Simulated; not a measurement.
## Electronic structure of C$_{2}$H$_{5}$AlF$_{2}$ in real space

```csv
atom,x (Å),y (Å),z (Å)
Al,-0.4523,1.4310,0.7053
C,0.5259,-0.1995,0.3346
C,0.0003,-1.0463,-0.8246
H,-1.0297,-1.3687,-0.6565
F,-1.7673,1.8809,-0.1751
F,-0.0087,2.4437,1.9234
H,1.5726,0.0815,0.1654
H,0.5465,-0.7837,1.2628
H,0.0079,-0.4932,-1.7665
H,0.6049,-1.9458,-0.9689
```

The reactant side of a reaction path; geometry: PBE0-D4/def2-TZVP.

These are results of RKS PBE0-D4/def2-TZVPP, not measurements.

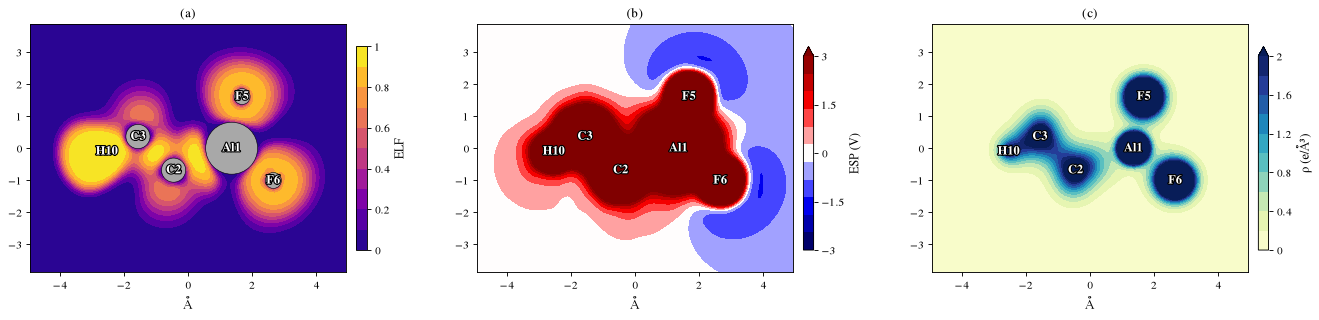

Figure 1. (a) electron localisation function; (b) molecular electrostatic potential; (c) electron density on the plane of atoms C2, Al1 and F6. Grey discs cover the atomic cores in the ELF map.

Interpret the plot.

The plane passes through Al, C, F and H nuclei.
C–C (1.53 Å): ρ at the midpoint is about 1.6 e/Å³; the ELF peaks at about 0.95 between the atoms: localised, covalent bonding.
Al–F (1.64 Å): the density is about 0.92 e/Å³ at the midpoint; the ELF peaks at about 0.85 in the valence shell of F, 0.6 Å from its nucleus, and is about 0.35 at the midpoint.
C–Al (1.94 Å): the density is about 0.75 e/Å³ at the midpoint; the ELF peaks at about 0.95 between the atoms (a shared but strongly polarised pair).
C–H (1.09 Å): ρ is about 2 e/Å³ halfway; the ELF climbs to about 1 towards the hydrogen, as it does in any bond to H; an ordinary covalent bond to hydrogen.
The ELF also peaks beside F6 and F5, away from the bonds: lone-pair regions.
In this plane, outside the dense part of the molecule, the potential is most negative (−1.4 V) near F6.

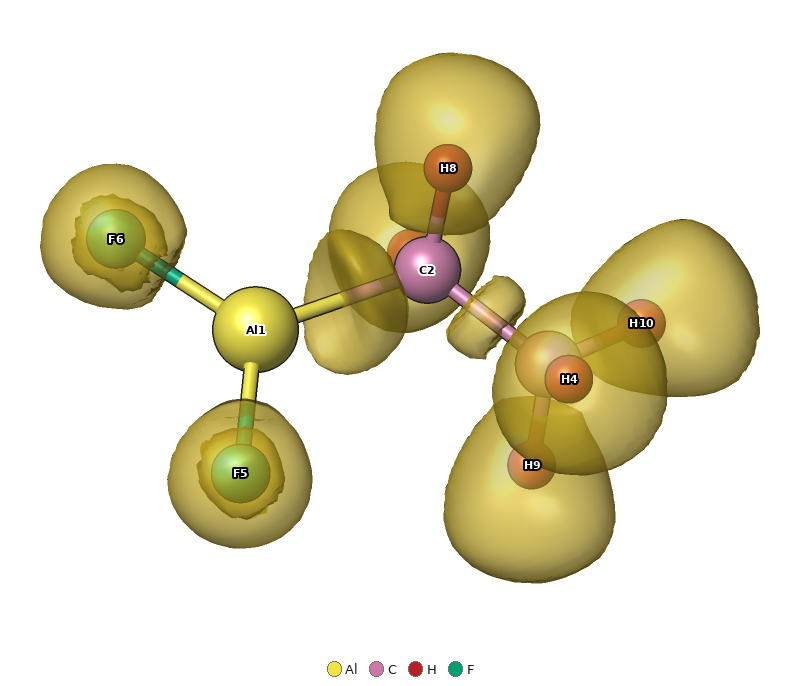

Figure 2. Isosurface of the ELF at 0.8 (yellow), seen at a tilt. Core shells and regions of very low density are left out.

Describe the localisation domains.

At this value the surface marks out one region between bonded Al–C atoms (shared pairs), one region between bonded C–C atoms (shared pairs), five regions around hydrogen nuclei and two regions wrapped around F (the valence shell of each).

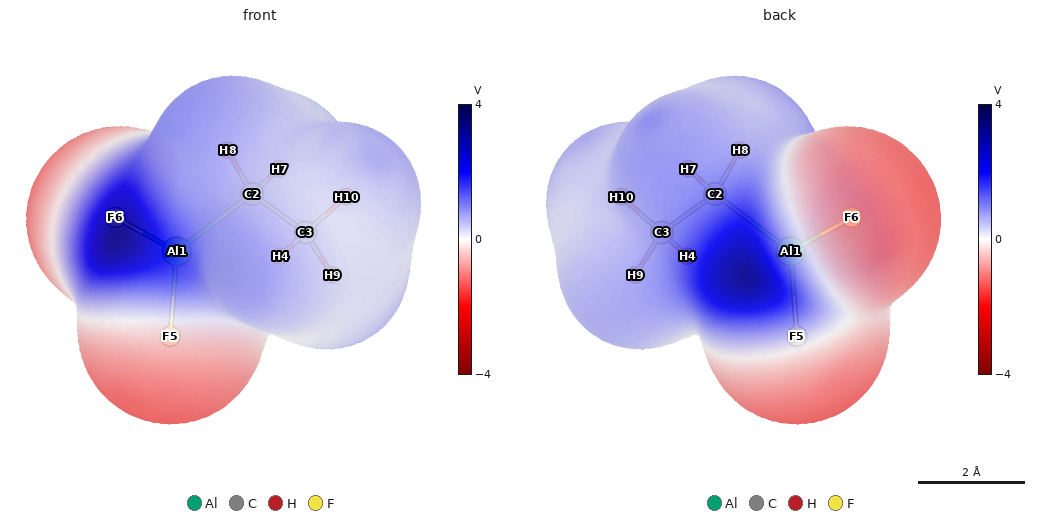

Figure 3. The electrostatic potential painted on the density surface at 0.001 e/bohr³, seen from the front and from behind; the colour scale runs from red (negative) to blue (positive).

Where is the surface potential most negative and most positive?

The most negative region (about −1.1 V) lies over F5 and F6, the most positive (about +3.0 V) over Al1.

The PBE0-D4/def2-TZVPP run behind this (10 atoms in its input) needed 2.4 s of wall time on 4 threads of Arm Neoverse V1. The command was `dft run in.yaml --threads 4 --pin off --events-out ev --progress --plain --max-ram 9574MiB`. The host was shared with other jobs. The program was a development build.
